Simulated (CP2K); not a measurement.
# GFN1-xTB run of BSiH3F2 (SMILES FB(F)[SiH3])

What is the vertical ionisation energy of BSiH3F2 at GFN1-xTB? 

Program for the calculation: CP2K 2026.2.

3 further runs of the same task are left out: 3 set aside as unsound or not needed.

## (1) The structure to begin with

BSiH3F2: 7 atoms, total charge 0, spin state singlet. As SMILES, `FB(F)[SiH3]`. The shape is that of a GFN2-xTB optimisation.

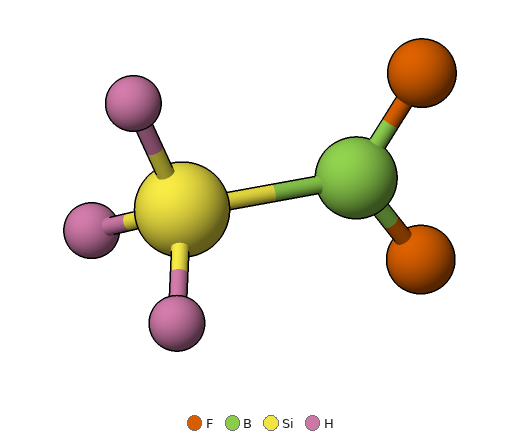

Viewed from a chosen angle; fluorine orange, boron green, silicon yellow, hydrogen pink.

## (2) The energy at GFN1-xTB

Contents of calc.inp:

```
&GLOBAL
    PROJECT calc
    RUN_TYPE ENERGY
    PRINT_LEVEL MEDIUM
&END GLOBAL

&FORCE_EVAL
    METHOD Quickstep
    &DFT
        CHARGE 0
        MULTIPLICITY 1
        &QS
            METHOD XTB
            EPS_DEFAULT 1.0E-10
            &XTB
                GFN_TYPE TBLITE
                &TBLITE
                    METHOD GFN1
                &END TBLITE
                CHECK_ATOMIC_CHARGES F
            &END XTB
        &END QS
        &POISSON
            PERIODIC NONE
            POISSON_SOLVER ANALYTIC
        &END POISSON
        &SCF
            SCF_GUESS ATOMIC
            EPS_SCF 1.0E-07
            MAX_SCF 150
            ADDED_MOS 2
            &DIAGONALIZATION
                ALGORITHM STANDARD
            &END DIAGONALIZATION
            &MIXING
                METHOD DIRECT_P_MIXING
                ALPHA 0.4
            &END MIXING
            &SMEAR ON
                METHOD FERMI_DIRAC
                ELECTRONIC_TEMPERATURE [K] 300
            &END SMEAR
        &END SCF
        &PRINT
            &MOMENTS
                PERIODIC F
                REFERENCE COM
                MAX_MOMENT 1
            &END MOMENTS
            &MO ON
                ENERGIES T
                OCCUPATION_NUMBERS T
                NDIGITS 6
                &EACH
                    QS_SCF 0
                &END EACH
                ADD_LAST NUMERIC
            &END MO
            &HIRSHFELD OFF
            &END HIRSHFELD
        &END PRINT
    &END DFT
    &SUBSYS
        &CELL
            ABC [angstrom] 11.4 11.6 10.7
            PERIODIC NONE
        &END CELL
        &COORD
            UNIT bohr
            F      3.5755130    -1.4041043     1.5688317
            B      1.1235556    -1.5093432     1.1101007
            F      0.0907069    -3.5651006     2.0806641
            Si    -0.7899622     1.0889736    -0.7966518
            H      0.8184215     3.1768564    -1.6442696
            H     -2.8213233     2.1931972     0.7339507
            H     -1.9968925     0.0195020    -3.0526258
        &END COORD
        &TOPOLOGY
            &CENTER_COORDINATES
            &END CENTER_COORDINATES
        &END TOPOLOGY
    &END SUBSYS
&END FORCE_EVAL
```

Launch:

```sh
$ OMP_NUM_THREADS=1 cp2k.psmp -i calc.inp -o calc.out
```

Output:

```text
CP2K| version string:                                       CP2K version 2026.2
[...]
 GLOBAL| Method name                                                        CP2K
[...]
 GLOBAL| Run type                                                         ENERGY
[...]
                             - Atoms:                                          7
[...]
                             - Spherical basis functions:                     27
[...]
 Number of electrons:                                                         24
[...]
  *** SCF run converged in    14 steps ***
[...]
  Fermi energy:                                                -0.33879671692344
[...]
 TB_DIPOLE| Moment [Debye]         -0.89316227       1.25461157      -0.91485532
 TB_DIPOLE| Derivative [a.u.]       0.00000000       0.00000000       0.00000000
[...]
 ENERGY| Total FORCE_EVAL ( QS ) energy [hartree]            -15.240586045594181
[...]
```

It took 0.22 s on 1 thread of Arm Neoverse V2, shared host.

## (3) The doublet cation, same level

Changes to calc.inp since step 2:

```diff
@@ -1,3 +1,3 @@
 &GLOBAL
-    PROJECT calc
+    PROJECT_NAME calc
     RUN_TYPE ENERGY
@@ -5,3 +5,2 @@
 &END GLOBAL
-
 &FORCE_EVAL
@@ -9,4 +8,6 @@
     &DFT
-        CHARGE 0
-        MULTIPLICITY 1
+        CHARGE 1
+        MULTIPLICITY 2
+        SPIN_POLARIZED T
+        ! Quickstep
         &QS
@@ -22,2 +23,3 @@
         &END QS
+        ! isolated system
         &POISSON
@@ -43,2 +45,3 @@
         &END SCF
+        ! extra output
         &PRINT
@@ -62,2 +65,3 @@
     &END DFT
+    ! atoms, cell and kinds
     &SUBSYS
```

Launch:

```sh
$ OMP_NUM_THREADS=1 cp2k.psmp -i calc.inp > calc.out 2>&1
```

Output:

```text
CP2K| version string:                                       CP2K version 2026.2
[...]
 GLOBAL| Method name                                                        CP2K
[...]
 GLOBAL| Run type                                                         ENERGY
[...]
                             - Atoms:                                          7
[...]
                             - Spherical basis functions:                     27
[...]
 Number of electrons:                                                         12
[...]
  *** SCF run converged in    20 steps ***
[...]
  Fermi energy:                                                -0.68768310015937
[...]
 TB_DIPOLE| Moment [Debye]         -2.59245746       3.37351229      -2.50372935
 TB_DIPOLE| Derivative [a.u.]       0.00000000       0.00000000       0.00000000
[...]
 ENERGY| Total FORCE_EVAL ( QS ) energy [hartree]            -14.671121940142326
[...]
```

Run time: 0.24 s. Hardware: 1 thread of Arm Neoverse V2, shared host.

## (4) Results

Level: GFN1-xTB.

| quantity | value |
| --- | --- |
| singlet BSiH3F2: total energy | -15.24059 Eh |
| singlet BSiH3F2: dipole moment (from atomic charges alone) | 1.79 D |
| singlet BSiH3F2: HOMO energy | -12.44 eV |
| singlet BSiH3F2: LUMO energy | -8.32 eV |
| singlet BSiH3F2: HOMO–LUMO gap | 4.11 eV |
| doublet cation: total energy | -14.67112 Eh |
| doublet cation: HOMO energy (highest over α and β) | -18.83 eV |
| doublet cation: LUMO energy (lowest over α and β) | -18.60 eV |
| vertical ionisation energy (to the doublet cation) | 15.496 eV |

What this shows: The vertical ionisation energy comes to 15.50 eV (357 kcal/mol). xTB total energies overstate such differences by several eV unless an empirical shift is taken off; none is applied here. The dipole (singlet BSiH3F2) comes from point charges on the atoms alone, without atomic dipoles, so it is partial.
